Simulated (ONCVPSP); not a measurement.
# Nickel: generating and testing an ONCV potential

Task: generate the file, and judge it by its errors in other configurations, its logarithmic derivatives, its ghosts and its cutoff.

Program: ONCVPSP 4.0.1.1 (patched build). Reference atom: PBE, scalar-relativistic, spherical and spin-unpolarised. All values are calculated.

### Step 1. Starting point

The settings as typed:

```json
{"element": "nickel (Ni, Z = 28)", "type": "optimised norm-conserving Vanderbilt (ONCV)", "frozen core": "[Ar]", "valence charge": "10", "reference configuration": "3d8 4s2", "partial waves": "4s: rc 2.00 bohr, ncon 5, nbas 9, qcut 3.8 1/bohr, 2 projectors, debl 3.2 Ha; p scattering state at 0.06 Ha: rc 2.20 bohr, ncon 3, nbas 6, qcut 3.7 1/bohr, 1 projector; 3d: rc 1.50 bohr, ncon 4, nbas 9, qcut 8.2 1/bohr, 1 projector", "local potential": "polynomial inside 1.30 bohr (lpopt 5, dvloc0 3 Ha)", "core correction": "Teter function, fcfact 5.25, rcfact 1.05"}
```

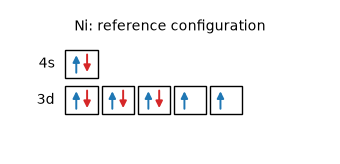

The outer shells as boxes. The arrows follow Hund's rule for the drawing; the calculation itself is spin-unpolarised.

An earlier all-electron run gives the scale for the radii.

All-electron outer shells of the reference configuration (PBE, scalar-relativistic, ld1.x):

| shell | level (eV) | outermost node (bohr) | outermost maximum (bohr) |
| --- | --- | --- | --- |
| 3p | -71.39 | 0.27 | 0.65 |
| 3d | -8.87 | – | 0.63 |
| 4s | -5.64 | 0.92 | 2.24 |
| 4p | -1.22 | 1.00 | 3.17 |

### Step 2. Generation

Contents of Ni.dat:

```
# ATOM AND REFERENCE CONFIGURATION
# atsym  z   nc   nv     iexc    psfile
  Ni 28.00    5    2        4      upf
#
#   n    l    f
    1    0    2.00
    2    0    2.00
    2    1    6.00
    3    0    2.00
    3    1    6.00
    3    2    8.00
    4    0    2.00
#
# PSEUDOPOTENTIAL AND OPTIMIZATION
# lmax
    2
#
#   l,   rc,      ep,       ncon, nbas, qcut
    0    2.00    0.00    5    9    3.80
    1    2.20    0.06    3    6    3.70
    2    1.50    0.00    4    9    8.20
#
# LOCAL POTENTIAL
# lloc, lpopt,  rc(5),   dvloc0
    4    5    1.30    3.00
#
# VANDERBILT-KLEINMAN-BYLANDER PROJECTORs
# l, nproj, debl
    0    2    3.20
    1    1    2.40
    2    1    1.10
#
# MODEL CORE CHARGE
# icmod, fcfact, rcfact
    3    5.25    1.05
#
# LOG DERIVATIVE ANALYSIS
# epsh1, epsh2, depsh
   -2.00    5.00    0.02
#
# OUTPUT GRID
# rlmax, drl
    6.00    0.01
#
# TEST CONFIGURATIONS
# ncnf
    4
# nvcnf
#   n    l    f
    2
    3    2    8.00
    4    0    1.00
#
    2
    3    2    8.00
    4    0    0.00
#
    2
    3    2    7.00
    4    0    0.00
#
    2
    3    2    9.00
    4    0    0.00
#
```

Run with:

```
$ oncvpsp.x < Ni.dat > Ni.out
```

The output, Ni.out (without the consistency checks and plot data):

```text
ONCVPSP  (Optimized Norm-Conservinng Vanderbilt PSeudopotential)
scalar-relativistic version 4.0.1.1, modified

#   n    l    f        energy (Ha)
    1    0    2.00    -3.0179302E+02
    2    0    2.00    -3.6081658E+01
    2    1    6.00    -3.1041524E+01
    3    0    2.00    -4.0813551E+00
    3    1    6.00    -2.6234603E+00
    3    2    8.00    -3.2611809E-01
    4    0    2.00    -2.0737762E-01

Reference configufation results
  iterations    31
  all-electron total energy (Ha)   -1.52053716D+03

Begin loop to  construct optimized pseudo wave functions
and semi-local pseudopoentials for all angular momenta

   Wellstate for l =  0  n =  6
     eigenvalue =   2.9926
     asymptotic potential =   3.4926
     half-point radius =  3.4722

Calculating optimized projector #   1

 for l=   0

    Fraction of norm inside rc  0.249071
    Optimizing pswf for qcut=   3.80 a_B^-1,  ecut=   7.22 Ha
    Residual kinetic energy error=  7.91D-05 Ha

    Energy error per electron        Cutoff
         Ha          eV             Ha
         0.01000     0.27211        3.37
         0.00100     0.02721        5.32
         0.00010     0.00272        7.30
         0.00001     0.00027       29.46

Calculating optimized projector #   2

 for l=   0

    Fraction of norm inside rc  0.129522
    Optimizing pswf for qcut=   3.80 a_B^-1,  ecut=   7.22 Ha
    Residual kinetic energy error=  1.06D-02 Ha

    Energy error per electron        Cutoff
         Ha          eV             Ha
         0.01000     0.27211        7.54
         0.00100     0.02721       42.15
         0.00010     0.00272       71.19
         0.00001     0.00027       79.25

WARNING wellstate: moderately localized bound state found for n= 4 l=  1
WARNING scattering state with energy  0.05000000
WARNING will be used for the first projector

   Wellstate for l =  1  n =  4
     eigenvalue =   0.0500
     asymptotic potential =   0.5500
     half-point radius =  4.5741

Calculating optimized projector #   1

 for l=   1

    Fraction of norm inside rc  0.246712
    Optimizing pswf for qcut=   3.70 a_B^-1,  ecut=   6.85 Ha
    Residual kinetic energy error=  5.63D-05 Ha

    Energy error per electron        Cutoff
         Ha          eV             Ha
         0.01000     0.27211        1.20
         0.00100     0.02721        4.05
         0.00010     0.00272        6.48
         0.00001     0.00027       16.22

Calculating optimized projector #   1

 for l=   2

    Fraction of norm inside rc  0.835863
    Optimizing pswf for qcut=   8.21 a_B^-1,  ecut=  33.70 Ha
    Residual kinetic energy error=  1.64D-03 Ha

    Energy error per electron        Cutoff
         Ha          eV             Ha
         0.01000     0.27211       29.30
         0.00100     0.02721       42.14
         0.00010     0.00272      131.86
         0.00001     0.00027      173.58

Construct Vanderbilt / Kleinmman-Bylander projectors

B matrix Hermiticity error, ll=   0
   1   2   -1.4482E-04

  Orthonormal projector coefficients  5.9986E+00  8.4916E-01

Model core correction analysis
  based on d2Exc/dn_idn_j

d2excae - all-electron derivatives

   -2.657990D-02   -6.554948D-03
   -6.553522D-03   -3.205955D-02

d2excps - pseudofunction derivatives with no core correction

   -4.336176D-02   -7.126448D-03
   -7.124619D-03   -3.299083D-02

rms 2nd derivative error    8.413544E-03

rmatch, rhocmatch    0.8080   15.6054

Teter function model core charge with specified parameters

d2excps - pseudofunction derivatives with core correction

   -3.847562D-02   -7.118694D-03
   -7.116865D-03   -3.298369D-02

rms 2nd derivative error    5.979078E-03

Pseudoatom total energy  -35.883909

Diagnostic tests using Vanderbilt-Kleinman-Bylander pseudopotentials
  1 or more projectors used as specified by nproj input data

   l    rcore       rmatch      e in        delta e   norm test  slope test

   0   2.0057948   2.0666950  -0.2073776  -0.0000005   1.0000140   1.0000035
   0   2.0057948   2.0666950   2.9926224   0.0000203   1.0004265   1.0004265

   1   2.2072635   2.2742808   0.0500000   0.0000123   1.0000001   1.0000001

   2   1.5051626   1.5508626  -0.3261181  -0.0000021   0.9999971   1.0000079

 Testing for bound ghosts
   n   l    E NL Schr. Eq   E Basis Diag.   E Cutoff

   1   0       -0.207378       -0.196551     86.13

   2   1       -0.045066       -0.012391     19.84

   3   2       -0.326120       -0.324676    152.24

 Testing for highly-localized positive-energy ghosts
       l    <radius>/rc     E Basis Diag.   E Cutoff

       0        0.275470        3.578036     86.13  WARNING - GHOST(+)

Test configuration 0

   n   l     f        eae           eps        diff
   1   0  2.0000 -301.79302479
   2   0  2.0000  -36.08165790
   2   1  6.0000  -31.04152425
   3   0  2.0000   -4.08135507
   3   1  6.0000   -2.62346029
   3   2  8.0000   -0.32611809   -0.32612017   -2.08D-06
   4   0  2.0000   -0.20737762   -0.20737813   -5.13D-07

    Total energies and differences
      AE_ref= -1.52053716D+03  AE_tst= -1.52053716D+03  dif=  0.00D+00
      PS_ref= -3.58839092D+01  PS_tst= -3.58839092D+01  dif= -1.17D-11
      PSP excitation error=  1.17D-11

Test configuration 1

   n   l     f        eae           eps        diff
   1   0  2.0000 -302.12970706
   2   0  2.0000  -36.41105929
   2   1  6.0000  -31.37153017
   3   0  2.0000   -4.41610021
   3   1  6.0000   -2.95872329
   3   2  8.0000   -0.65871516   -0.65741779    1.30D-03
   4   0  1.0000   -0.48450941   -0.48378195    7.27D-04

    Total energies and differences
      AE_ref= -1.52053716D+03  AE_tst= -1.52019455D+03  dif=  3.43D-01
      PS_ref= -3.58839092D+01  PS_tst= -3.55414967D+01  dif=  3.42D-01
      PSP excitation error=  1.99D-04

Test configuration 2

   n   l     f        eae           eps        diff
   1   0  2.0000 -302.52322818
   2   0  2.0000  -36.79354193
   2   1  6.0000  -31.75492161
   3   0  2.0000   -4.80484065
   3   1  6.0000   -3.34774717
   3   2  8.0000   -1.04241554   -1.03784389    4.57D-03

    Total energies and differences
      AE_ref= -1.52053716D+03  AE_tst= -1.51955692D+03  dif=  9.80D-01
      PS_ref= -3.58839092D+01  PS_tst= -3.49060596D+01  dif=  9.78D-01
      PSP excitation error=  2.39D-03

Test configuration 3

   n   l     f        eae           eps        diff
   1   0  2.0000 -303.27509033
   2   0  2.0000  -37.56643301
   2   1  6.0000  -32.52586860
   3   0  2.0000   -5.53382286
   3   1  6.0000   -4.06840434
   3   2  7.0000   -1.72953876   -1.73054675   -1.01D-03

    Total energies and differences
      AE_ref= -1.52053716D+03  AE_tst= -1.51818005D+03  dif=  2.36D+00
      PS_ref= -3.58839092D+01  PS_tst= -3.35308020D+01  dif=  2.35D+00
      PSP excitation error=  4.01D-03

Test configuration 4

   n   l     f        eae           eps        diff
   1   0  2.0000 -301.91711306
   2   0  2.0000  -36.17463299
   2   1  6.0000  -31.13742588
   3   0  2.0000   -4.20150308
   3   1  6.0000   -2.74970518
   3   2  9.0000   -0.47638635   -0.46984033    6.55D-03

    Total energies and differences
      AE_ref= -1.52053716D+03  AE_tst= -1.52030496D+03  dif=  2.32D-01
      PS_ref= -3.58839092D+01  PS_tst= -3.56479721D+01  dif=  2.36D-01
      PSP excitation error= -3.73D-03
```

It took 3.8 s on 1 thread of Neoverse-N1, shared host.

The projector energies used in the p channel were 0.050 Ha; the program set a typed value aside.

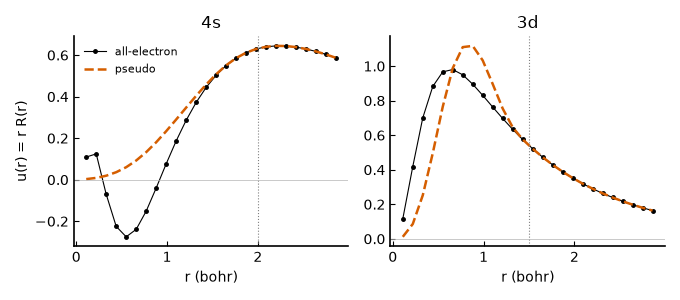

All-electron and pseudo partial waves (4s, 3d), with the matching radii dotted. The curves join 26 sampled radii, too few to resolve the innermost nodes.

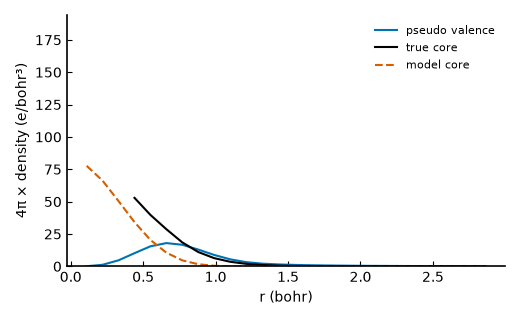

Valence density, true core and model core. The true core is left out near the nucleus, where the program caps it.

### Step 3. Transferability, from the output's test configurations

Excitation and ionisation energies from 3d8 4s2, with the error of the potential.

| valence configuration | charge | ΔE all-electron (eV) | error AE − PS (meV) |
| --- | --- | --- | --- |
| 3d8 4s1 | +1 | 9.323 | +5.4 |
| 3d8 4s0 | +2 | 26.674 | +65 |
| 3d7 4s0 | +3 | 64.140 | +109 |
| 3d9 4s0 | +1 | 6.319 | -101 |

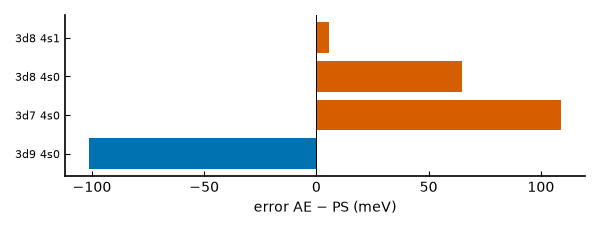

Error of the potential in each test configuration.

### Step 4. Logarithmic derivatives

Taken from the files of the generation run. The phase is arctan(r·R′/R) of the radial function R, unwrapped, with energies in Ha. A pole is an energy at which the radial function vanishes at the test radius. The pseudo phase is shifted by a multiple of π to meet the all-electron one at the reference energy. Levels narrower than the energy grid can be missing from the poles. The last column is the largest difference on the grid between −0.5 and +0.5 Ha.

| channel | radius (bohr) | reference (Ha) | poles AE | poles PS | window around the reference with phases within 0.05 rad (Ha) | largest difference near zero (rad) |
| --- | --- | --- | --- | --- | --- | --- |
| s | 2.03 | -0.21 | 1.86 | 1.85, 3.60 | below 3.5 | 0.001 |
| p | 2.23 | 0.05 | 1.85 | 1.43, 3.77 | below 1.2 | 0.011 |
| d | 1.52 | -0.33 | 0.15 | 0.18 | below 0.7 | 0.024 |

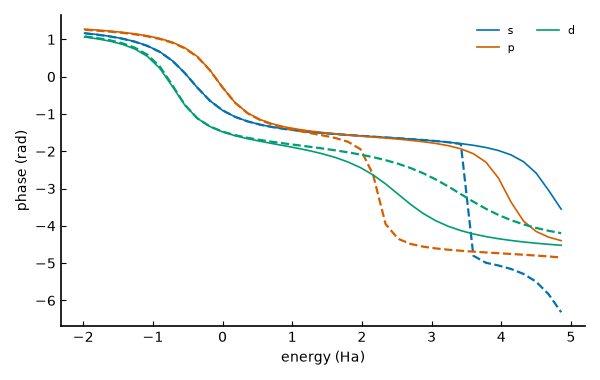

All-electron (solid) and pseudo (dashed) phases against energy.

### Step 5. Convergence and ghost test

Read off the output, the cutoffs (Ha) at which the residual kinetic energy of the hardest occupied pseudo-wave falls to 1 and 0.1 mHa per electron: 42 Ha and 132 Ha.

The program's own ghost test: no bound ghost flagged; GHOST(+) flagged for s at 97.4 eV.

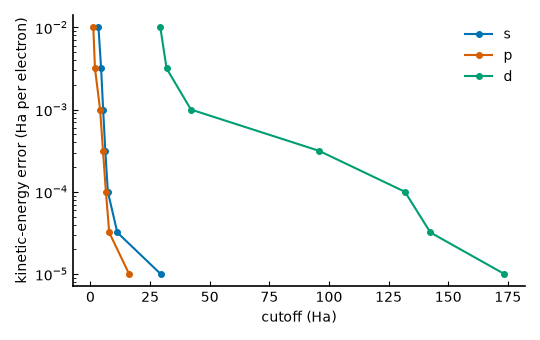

Convergence profile of the first projector's wave in each channel.

### Step 6. Results

| quantity | value |
| --- | --- |
| cutoffs for 1 and 0.1 mHa per electron, occupied waves | 42 Ha and 132 Ha |
| bound ghosts | none found |
| GHOST(+) flags | s at 97 eV |
| largest test error (AE − PS) | +109 meV, for 3d7 4s0 |
| largest phase difference near zero energy, channels read | 0.024 rad |
| rms error of d²Exc/dn², without and with the model core | 8.41 and 5.98 mHa |
| projector energies reset by the program | p: 0.050 Ha |

**Reading.** By total energies transferability is fair for so large an energy: the largest error is 109 meV on 64.1 eV, for 3d7 4s0. That test lies far up in energy; among those under 40 eV, nearer to bonding, the largest error is 101 meV. By its cutoff, 42 Ha for the looser tolerance, it is hard. The tighter tolerance needs 132 Ha, and converged work needs a cutoff nearer that. At the looser tolerance the 3d wave is the slowest; 4s needs 5 Ha. It is free of bound ghosts as far as tested. Near zero energy the phases of the channels with partial waves agree within 0.024 rad. The program also flags highly localised states, GHOST(+) (s). All of this concerns the isolated atom, not yet a solid.
